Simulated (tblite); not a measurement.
**Run report: CH$_{3}$Al$_{2}$Cl$_{3}$F$_{2}$, frequency calculation**

- system: CH$_{3}$Al$_{2}$Cl$_{3}$F$_{2}$
- method: GFN2-xTB harmonic vibrations, gas phase (tblite 0.8.0)

It belongs to a series of runs on one base structure; here: H on Al replaced by CH2F.

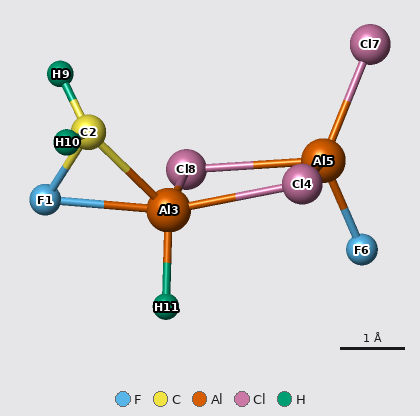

Fig. 1: The structure as given in the input (ball-and-stick view, seen at a tilt; atoms are numbered from 1 in the order of the input). Sticks mark near contacts.

The input
```
{"job": {"kind": "ir", "xc": "GFN2-xTB", "basis": "xTB"}, "charge": 0, "multiplicity": 1}
F      1.910224    -1.409713    -0.648789
C      1.984006    -0.676728     0.638531
Al     0.594217     0.050732    -0.587387
Cl    -0.403904     1.856727     0.186254
Al    -2.300807     0.759280     0.126688
F     -3.029551     1.198374    -1.287940
Cl    -3.215469     0.677153     1.923309
Cl    -1.235974    -1.108395    -0.373553
H      1.890640    -1.459603     1.394717
H      3.006218    -0.297058     0.659818
H      0.805824     0.411901    -2.057611
```

The first line tells a small driver script what to run in tblite; the rest is the geometry in Å.

Machine: 1 CPU thread, shared host.

Command:
```bash
OMP_NUM_THREADS=1 python <driver script> task.json out
```

What the program printed
```
mode    cm-1     km/mol
  1      27.3      0.14
  2      70.4      0.63
  3      86.3      0.14
  4      95.1      0.83
  5     104.2      3.23
  6     133.3      0.96
  7     164.4     11.00
  8     165.2     38.91
  9     185.5      5.80
 10     227.4     10.67
 11     268.5      1.22
 12     326.8     57.18
 13     354.5     33.09
 14     364.9    101.55
 15     437.6     11.28
 16     552.6    143.85
 17     558.8    195.92
 18     613.6    106.77
 19     678.6    173.09
 20     788.4    119.80
 21     800.9    111.08
 22    1098.2     15.89
 23    1155.5      7.08
 24    1410.2     15.47
 25    1874.4    129.94
 26    2946.6     10.79
 27    2967.1     15.22
```

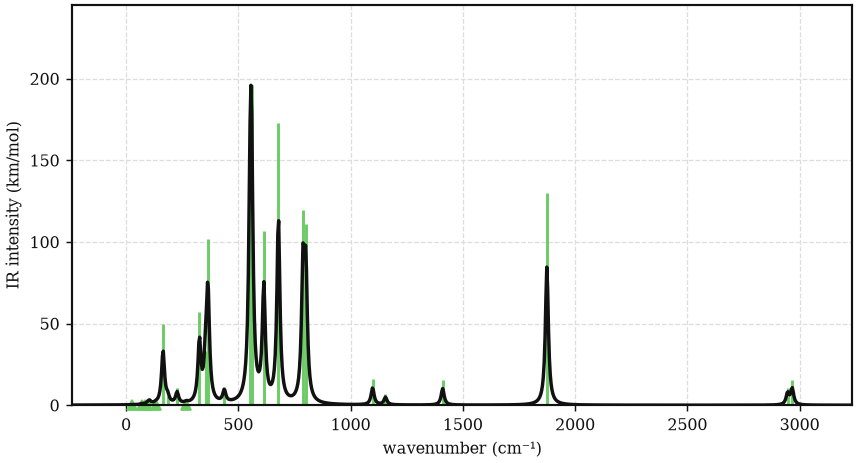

Fig. 2: Harmonic infrared spectrum, unscaled: sticks (degenerate modes added up, dark ones marked on the axis) with a Lorentzian envelope of 16 cm⁻¹ full width, scaled to the tallest stick. 27 modes from 27 to 2967 cm⁻¹, none imaginary. The strongest line is at 559 cm⁻¹ (196 km/mol).

Key numbers

- outcome: converged
- total energy: −796.2260 eV
- zero-point energy: 26.3840 kcal/mol
- wall time: 1 s
- peak memory: 0.18 GiB

Hardware used: one thread of Arm Neoverse N1. The machine was shared with other jobs.
